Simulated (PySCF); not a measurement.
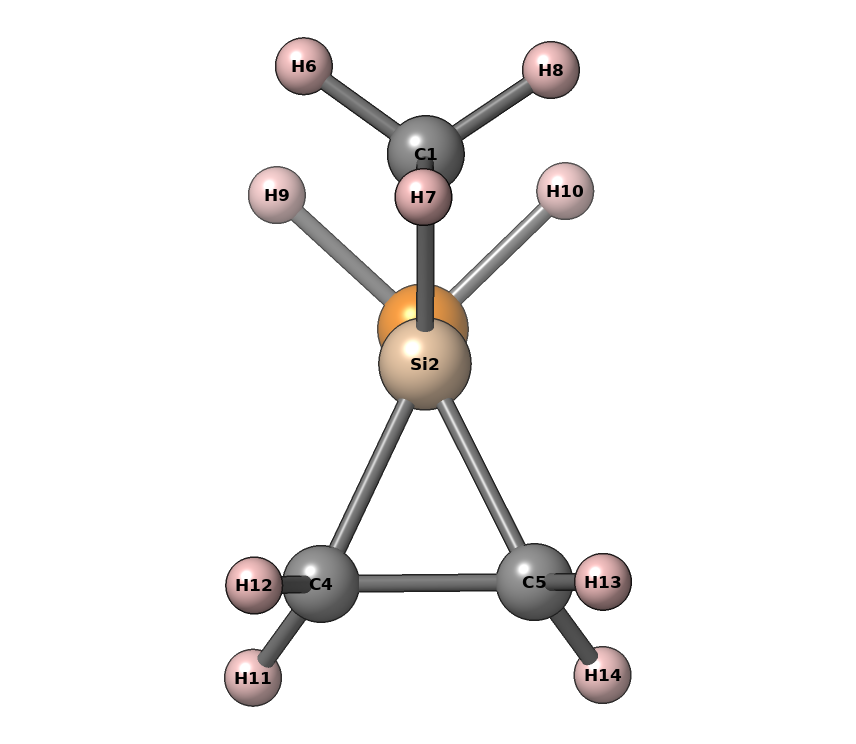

P3 lies behind Si2. The molecule seen nearly along the Si2–P3 bond, Si2 in front. Atoms fade into the background with distance from the viewer. The geometry was computed by an optimisation with PBE0-D3(BJ)/def2-SVP. No frequency run is at hand to confirm it as a minimum.

### What is the torsion angle C1–Si2–P3–H9? The sign is positive where the front bond must turn clockwise to cover the back bond.

−48°, synclinal (gauche).

Time and hardware: the PBE0-D3(BJ)/def2-SVP geometry optimisation behind this (14 atoms in its input) took 49 s of wall time on one thread of Arm Neoverse V1, with a peak memory of 0.49 GiB. The host was shared with other jobs.
